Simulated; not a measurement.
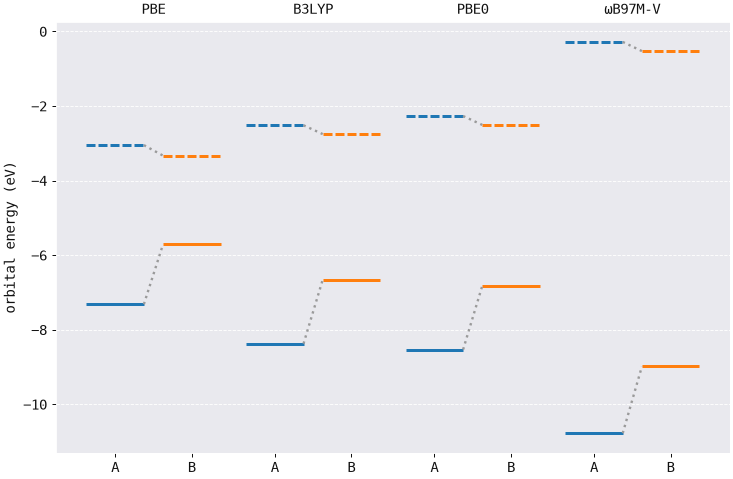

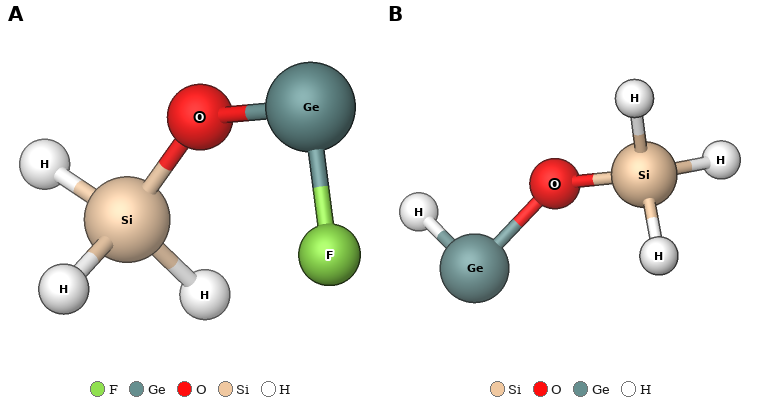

One change: A, GeSiH₃OF (SMILES [F][Ge][O][SiH3]), becomes B, GeSiH₄O (SMILES [SiH3][O][GeH]). F on Ge is replaced by H. HOMO (solid) and LUMO (dashed) computed in def2-TZVPP at PBE0-D4/def2-TZVP geometries, both minima by their frequencies, gas phase.

> What does the change do to HOMO and LUMO?

PBE: the HOMO rises by 1.61 eV, the LUMO falls by 0.28 eV, and the separation goes from 4.26 to 2.38 eV. B3LYP: the HOMO rises by 1.71 eV, the LUMO falls by 0.24 eV, and the separation goes from 5.86 to 3.91 eV. PBE0: the HOMO rises by 1.71 eV, the LUMO falls by 0.24 eV, and the separation goes from 6.26 to 4.31 eV. ωB97M-V: the HOMO rises by 1.79 eV, the LUMO falls by 0.25 eV, and the separation goes from 10.49 to 8.46 eV.

> Do the functionals agree on the effect?

They agree on the direction for both levels; the HOMO shift lies between 1.61 and 1.79 eV and the LUMO shift between −0.28 and −0.24 eV, while the separations themselves differ by up to 6.2 eV between functionals.

Known limits of this run: one conformer of each flexible molecule.
